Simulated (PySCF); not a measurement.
```xyz
18

C     2.1288    1.1766    0.4897
C     1.8637    0.0169   -0.1104
C     2.3447   -1.1967    0.4379
N     2.7190   -2.1936    0.8638
C     1.0326   -0.1271   -1.3464
Si   -0.7198   -0.7623   -0.9268
C    -1.5230    0.5897    0.1967
C    -2.6668    0.1723    1.0783
O    -1.1096    1.7270    0.1696
H     2.7144    1.2289    1.3920
H     1.7528    2.1042    0.0934
H     0.9566    0.8437   -1.8372
H     1.5157   -0.8202   -2.0370
H    -0.6912   -2.0299   -0.1968
H    -1.5082   -0.8768   -2.1558
H    -3.4211   -0.3289    0.4760
H    -2.2962   -0.5448    1.8085
H    -3.1011    1.0270    1.5927
```

Geometry: GFN2-xTB.

Computed with PBE0/pcSseg-1, SCF density, gas phase, non-relativistic (PySCF).

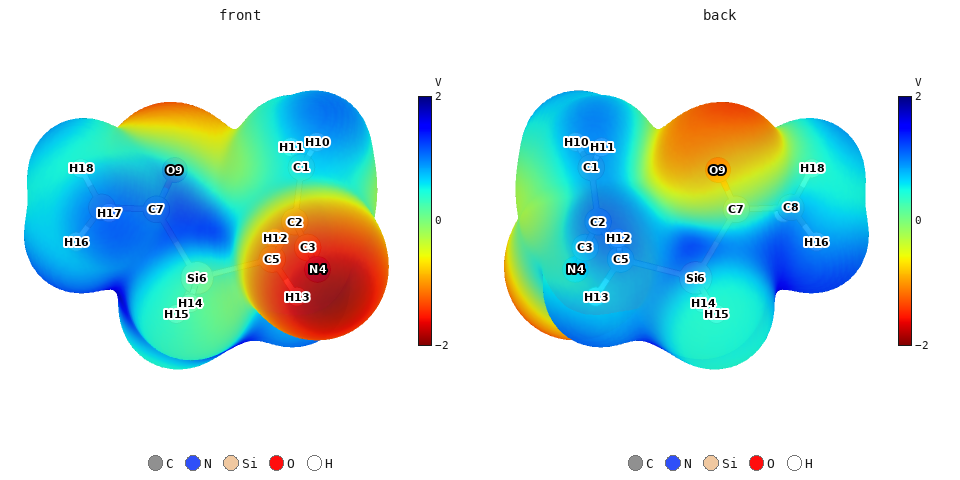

C$_{6}$H$_{9}$NOSi (SMILES C=C(C#N)C[SiH2]C(C)=O). The molecular electrostatic potential painted on the density surface at 0.002 e/bohr³, seen from the front and from behind; red is negative and blue positive.

### Describe the electrostatic potential map.

The most negative region (about −1.8 V) lies over N4, the most positive (about +1.6 V) over Si6. N4 is a likely acceptor of a hydrogen bond.

### What dipole moment does the calculation give?

Its dipole moment is 3.05 D.

Timing: the PBE0/pcSseg-1 NMR shielding run behind this (18 atoms in its input) took 45 s of wall time on one thread of Arm Neoverse V2, with a peak memory of 0.92 GiB. The host was shared with other jobs.
